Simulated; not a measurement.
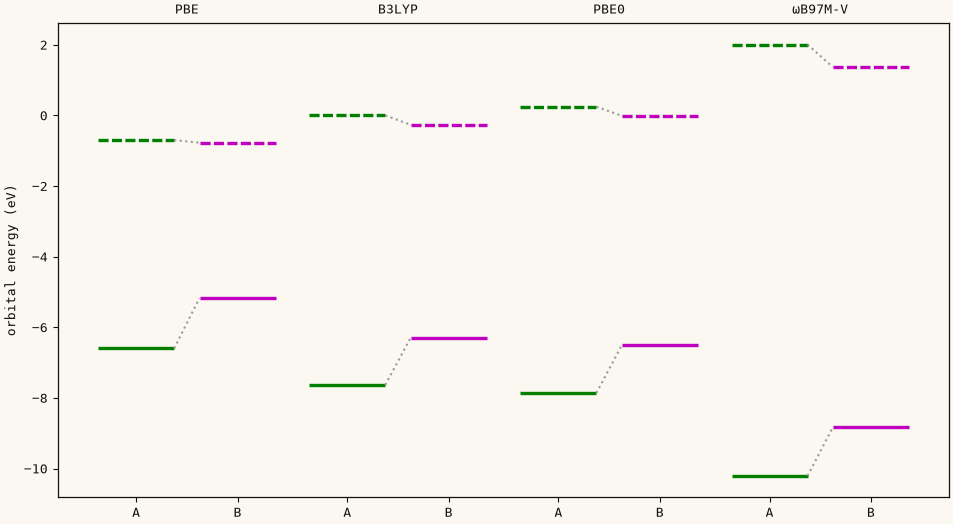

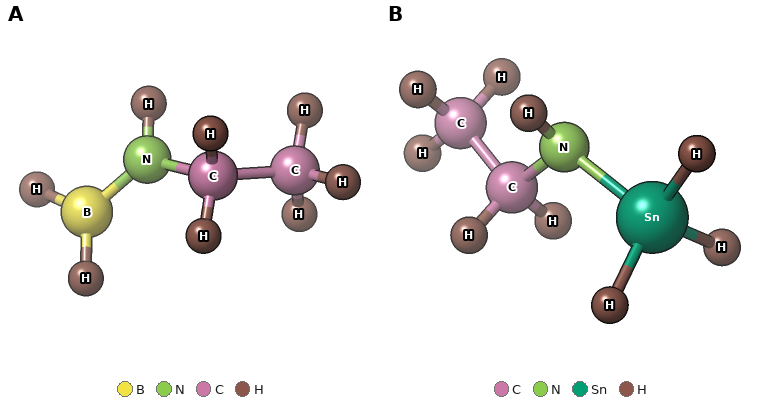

One change: A, C₂H₈BN (SMILES BNCC), becomes B, C₂H₉NSn (SMILES CC[NH][SnH3]). BH₂ on N is replaced by SnH₃. HOMO (solid) and LUMO (dashed) computed in def2-TZVPP at PBE0-D4/def2-TZVP geometries, both minima by their frequencies, gas phase. Empty levels above zero depend strongly on the basis.

What does the change do to HOMO and LUMO?

PBE: the HOMO rises by 1.43 eV, the LUMO falls by 0.07 eV, and the separation goes from 5.90 to 4.40 eV. B3LYP: the HOMO rises by 1.34 eV, the LUMO falls by 0.26 eV, and the separation goes from 7.63 to 6.03 eV. PBE0: the HOMO rises by 1.35 eV, the LUMO falls by 0.26 eV, and the separation goes from 8.10 to 6.50 eV. ωB97M-V: the HOMO rises by 1.38 eV, the LUMO falls by 0.64 eV, and the separation goes from 12.21 to 10.20 eV.

Do the functionals agree on the effect?

They agree on the direction for both levels; the HOMO shift lies between 1.34 and 1.43 eV and the LUMO shift between −0.64 and −0.07 eV, while the separations themselves differ by up to 6.3 eV between functionals.

Caveats: core potentials past krypton; spin-orbit coupling is left out, and with Sn it can shift these values; one conformer of each flexible molecule.
